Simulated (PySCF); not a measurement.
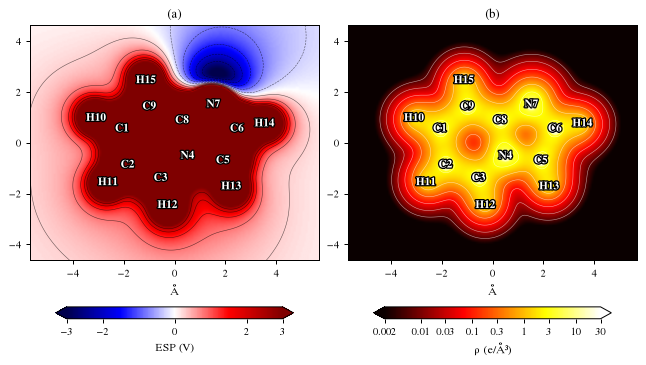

The picture shows: C7H6N2. (a) electrostatic potential; (b) electron density on the molecular plane.

Geometry: GFN2-xTB, MD frame at 250 fs, 300 K.

Method: PBE0/pcSseg-1, SCF density, gas phase, non-relativistic (PySCF 2.14.0).

```csv
atom,x (Å),y (Å),z (Å)
C,1.5947,-0.8116,-0.4255
C,1.4308,0.5551,-0.8488
C,0.2195,1.2278,-0.6284
N,-0.8071,0.5343,-0.0737
C,-2.1617,0.8743,0.1936
C,-2.7580,-0.2649,0.6734
N,-1.8953,-1.2907,0.7203
C,-0.6728,-0.8097,0.3265
C,0.5657,-1.4583,0.2486
H,2.5968,-1.3166,-0.5021
H,2.2119,1.0994,-1.3015
H,0.0381,2.2865,-0.8642
H,-2.4379,1.8542,-0.1387
H,-3.8060,-0.3476,0.9288
H,0.6809,-2.4480,0.5577
```

### What does the map show?

Atoms in the plane: C, N and H.
C–N (1.34 Å): ρ is about 2.4 e/Å³ halfway.
C–C (1.37 Å): ρ is about 2.1 e/Å³ halfway.
C–H (1.04 Å): ρ at the midpoint is about 2.2 e/Å³.
C–N (1.41 Å): ρ at the midpoint is about 2.1 e/Å³.
C–C (1.44 Å): the density is about 1.9 e/Å³ at the midpoint.
Outside the dense part of the molecule the potential is most negative (−3.2 V) near N7.

The PBE0/pcSseg-1 NMR shielding run behind this (15 atoms in its input) took 90 s of wall time on one thread (processor not recorded).
